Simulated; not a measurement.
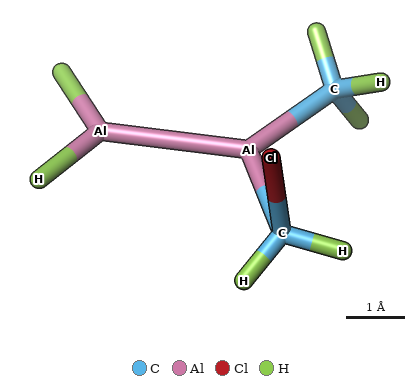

Figure 1. The input geometry (stick view, seen at a tilt). Sticks mark near contacts. Bond lengths as drawn: Al–Al 2.60 Å, Al–C 1.98 to 2.01 Å, Al–H 1.62 Å, C–Cl 1.97 Å and C–H 1.09 to 1.10 Å.

## Phonon calculation of C2H7Al2Cl

C2H7Al2Cl, computed with RKS r2SCAN-D4/6-31G.

It belongs to a series of runs on one base structure; here: vibrations at the highest image of the band.

What the program printed
```
Engine: dft, aarch64-unknown-linux-gnu
Functional definition: r2SCAN
  parameter k0 = 0.174
  parameter k1 = 0.065
  parameter a1 = 4.9479
  exchange = r2scan_x(k0 = k0, k1 = k1, a1 = a1)
  correlation = r2scan_c
951 factors; integrals over basis functions are off by at most 1.7e-4 eV
mean field evaluation 1: about -27889.2545 eV, gradient 5.7e1 eV
mean field evaluation 2: about -27863.2764 eV, gradient 9.3e1 eV
mean field evaluation 4: about -27897.4987 eV, gradient 4.7e0 eV
mean field evaluation 8: about -27897.5877 eV, gradient 2.0e-1 eV
mean field -27897.58778300 eV, -1025.2174413610 hartree, gradient 3.3e-5 eV, S^2 0.000000; 0 other end points of the search recorded, 0 dependent functions left out
the calculation of the forces begins
reference -27897.58779810 eV, -1025.2174419159 hartree; 31, 31 occupied and 40, 40 virtual orbitals, 951 factors
these checks for a lower state are left out or cut short: stability, starts, cluster_reference, orbital_swaps, neighbouring_geometries, increment
951 factors; integrals over basis functions are off by at most 1.7e-4 eV
mean field evaluation 16: about -27897.5960 eV, gradient 1.1e-1 eV
mean field -27897.58763925 eV, -1025.2174360783 hartree, gradient 1.3e-6 eV, S^2 0.000000; 0 other end points of the search recorded, 0 dependent functions left out
[... from here on the field's lines of each further geometry are left out, up to the last ...]
the calculation of the forces begins
reference -27897.58778509 eV, -1025.2174414379 hartree; 31, 31 occupied and 40, 40 virtual orbitals, 951 factors
these checks for a lower state are left out or cut short: stability, starts, cluster_reference, orbital_swaps, neighbouring_geometries, increment
951 factors; integrals over basis functions are off by at most 1.7e-4 eV
mean field -27897.58777264 eV, -1025.2174409804 hartree, gradient 1.0e-6 eV, S^2 0.000000; 0 other end points of the search recorded, 0 dependent functions left out
the calculation of the forces begins
reference -27897.58778774 eV, -1025.2174415353 hartree; 31, 31 occupied and 40, 40 virtual orbitals, 951 factors
WARN: phonons: modes at or below zero, which the zero-point energy, F, S and C_V leave out: 1, the lowest at -70.73 cm⁻¹. A minimum has none, and a first-order saddle one
Total energy: -27897.65400319 eV, -1025.2198749082 hartree
Atom 0 at    -1.260140    -0.347684     1.574684 Å, force    -0.005300    -0.002223     0.001931 eV/Å
Atom 1 at     0.096537    -0.054926     0.166048 Å, force     0.002282     0.003332     0.000782 eV/Å
Atom 2 at     1.943577     1.767444    -0.013770 Å, force     0.002651     0.001683    -0.001451 eV/Å
Atom 3 at    -0.067203    -1.305821    -1.394592 Å, force     0.000801    -0.003537    -0.002240 eV/Å
Atom 4 at    -1.212523     0.054013    -2.252760 Å, force    -0.001889    -0.000333     0.001292 eV/Å
Atom 5 at    -1.422185     0.537593     2.201035 Å, force     0.000179     0.000933    -0.000607 eV/Å
Atom 6 at    -0.951879    -1.169500     2.239718 Å, force    -0.000149     0.000297     0.000279 eV/Å
Atom 7 at    -2.221979    -0.634466     1.127038 Å, force     0.000440     0.000428    -0.000260 eV/Å
Atom 8 at     2.813613     1.963086    -1.364139 Å, force    -0.001218     0.001396     0.000291 eV/Å
Atom 9 at     2.322606     2.774864     1.194984 Å, force     0.000763    -0.002422     0.000163 eV/Å
Atom 10 at     0.745069    -1.450691    -2.109569 Å, force     0.001153     0.000143    -0.000317 eV/Å
Atom 11 at    -0.708494    -2.189012    -1.334578 Å, force     0.000287     0.000302     0.000137 eV/Å
Dipole moment:     0.109132    -0.434487     0.261394 e Å
Vibrations: -70.73 40.82 59.46 88.63 114.17 157.69 175.51 324.27 368.12 498.27 523.77 589.52 633.34 696.18 703.86 741.89 797.19 1028.65 1143.61 1297.99 1452.44 1493.44 1501.91 1826.40 1845.65 3021.15 3113.84 3114.58 3144.77 3216.95 cm⁻¹, zero-point energy 2.090005 eV
```

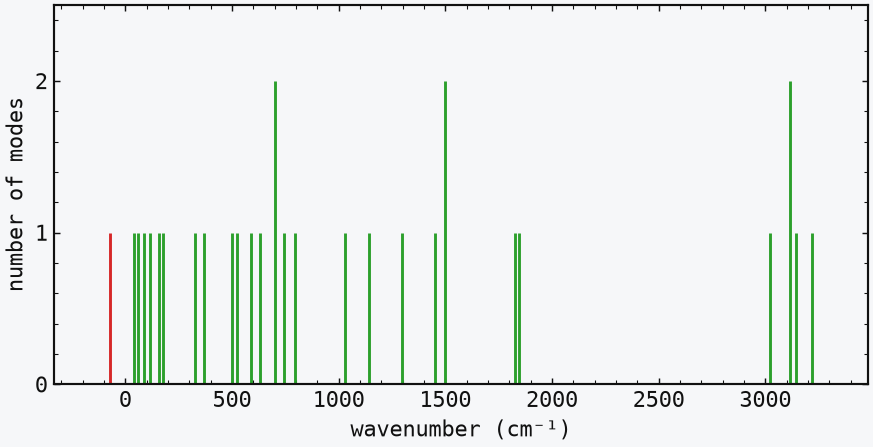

Figure 2. Harmonic vibrational wavenumbers from the force constants; neighbouring modes closer than 15 cm⁻¹ are counted in one stick, and imaginary ones are drawn at negative wavenumbers. 30 modes from 71i to 3217 cm⁻¹, 1 imaginary beyond 8i (71i cm⁻¹): not a clean minimum; so soft a mode can be a shallow saddle, an incomplete relaxation or noise of the force constants.

The run was set up as follows.

Input file
```yaml
crystal:
  periodic: [false, false, false]
  atoms:
    - { symbol: C, position_ang: [-1.26014, -0.347684, 1.574684] }
    - { symbol: Al, position_ang: [0.096537, -0.054926, 0.166048] }
    - { symbol: Al, position_ang: [1.943577, 1.767444, -0.01377] }
    - { symbol: C, position_ang: [-0.067203, -1.305821, -1.394592] }
    - { symbol: Cl, position_ang: [-1.212523, 0.054013, -2.25276] }
    - { symbol: H, position_ang: [-1.422185, 0.537593, 2.201035] }
    - { symbol: H, position_ang: [-0.951879, -1.1695, 2.239718] }
    - { symbol: H, position_ang: [-2.221979, -0.634466, 1.127038] }
    - { symbol: H, position_ang: [2.813613, 1.963086, -1.364139] }
    - { symbol: H, position_ang: [2.322606, 2.774864, 1.194984] }
    - { symbol: H, position_ang: [0.745069, -1.450691, -2.109569] }
    - { symbol: H, position_ang: [-0.708494, -2.189012, -1.334578] }
basis:
  gaussian: { orbitals: "6-31G" }
hamiltonian:
  xc: r2scan
  dispersion: d4
phonons: {}
```

Launch command:
```bash
dft run input.yaml --threads 1 --pin off --max-ram 2048MiB --backend cpu --events-out ev --progress --plain --runs-dir out
```

Key numbers

| quantity | value |
| --- | --- |
| outcome | converged |
| total energy | −27897.6540 eV |
| mean-field energy | −27897.5878 eV |
| largest force (length of the vector) | 0.006 eV/Å |
| hardware | 1 thread of an Arm (aarch64) CPU, shared host |
| wall time | 5.5 min |
| peak memory | 0.26 GiB |
